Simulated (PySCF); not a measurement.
# C3H7N3OSi (SMILES COc1ncnn1[SiH3]): what the fields show

Input

```
{"job": {"kind": "uv", "xc": "wB97X-D", "basis": "def2-SVPD", "nstates": 8, "ntriplets": 3}, "charge": 0, "multiplicity": 1}
C     -1.803204     1.703272     0.126342
O     -0.477034     1.198937     0.168980
C     -0.377398    -0.104001    -0.060202
N     -1.334106    -0.959459    -0.317068
C     -0.649998    -2.122805    -0.460332
N      0.637091    -2.014027    -0.307983
N      0.838063    -0.694738    -0.044177
Si     2.413859     0.015595     0.251569
H     -1.724748     2.768652     0.330300
H     -2.423640     1.213933     0.880010
H     -2.245855     1.534060    -0.857378
H     -1.137079    -3.049800    -0.681572
H      3.313731    -1.120971     0.134485
H      2.360090     0.600909     1.590380
H      2.605814     1.038433    -0.775267
```

Command:

```sh
OMP_NUM_THREADS=1 python probes_run.py task.json out
```

Geometry: GFN2-xTB.

Computed with wB97X-D/def2-SVPD, SCF density, gas phase in PySCF 2.14.0.

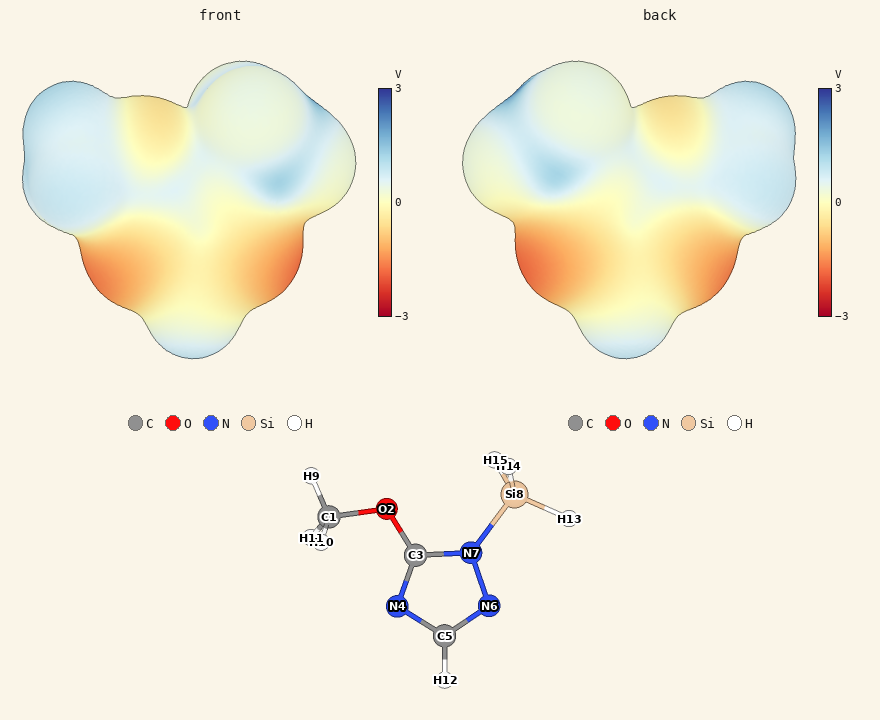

Figure 1. The electrostatic potential painted on the density surface at 0.002 e/bohr³, seen from the front and from behind; red is negative and blue positive. The bare structure is drawn below in the same view.

Which sites attract a positive test charge, and which a negative one?

Answer. A positive charge is drawn to the negative regions and a negative charge to the positive ones. The most negative region (about −1.7 V) lies over N6, the most positive (about +2.0 V) over Si8. N6 is a likely acceptor of a hydrogen bond.

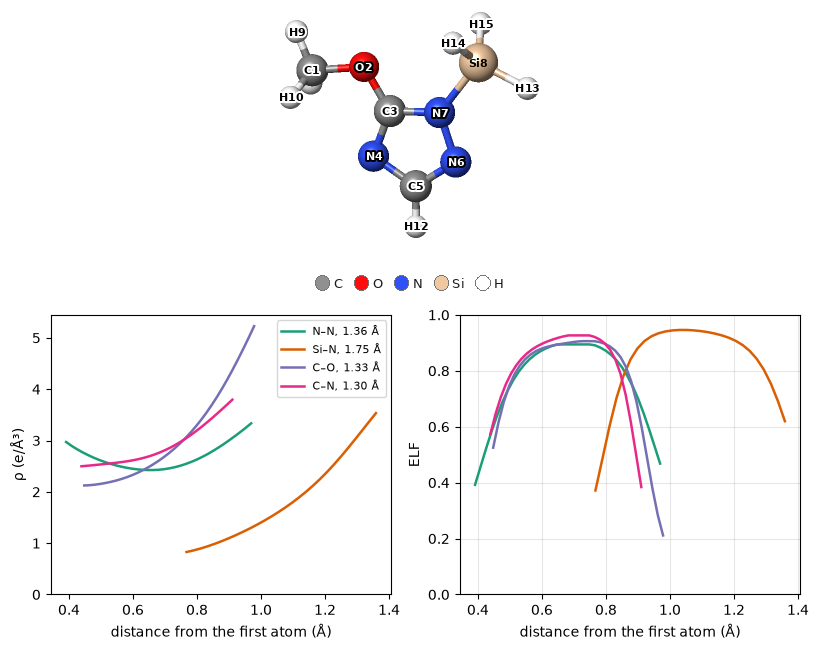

Figure 2. Total electron density and electron localisation function along straight lines between neighbouring atoms. The curves leave out the atomic cores. The structure is drawn too.

Compare the contacts.

Answer. N–N (1.36 Å): ρ at the midpoint is about 2.4 e/Å³; the ELF peaks at about 0.90 between the atoms (localised, covalent bonding).
Si–N (1.75 Å): ρ at the midpoint is about 1 e/Å³; the ELF peaks at about 0.95 between the atoms, as expected for a polar covalent bond.
C–O (1.33 Å): the density is about 2.5 e/Å³ at the midpoint; the ELF peaks at about 0.90 between the atoms: a shared but strongly polarised pair.
C–N (1.30 Å): ρ is about 2.7 e/Å³ halfway; the ELF peaks at about 0.95 between the atoms: localised, covalent bonding.

The TDDFT wB97X-D/def2-SVPD run behind this (15 atoms in its input) took 2.3 min of wall time on one thread (processor not recorded).
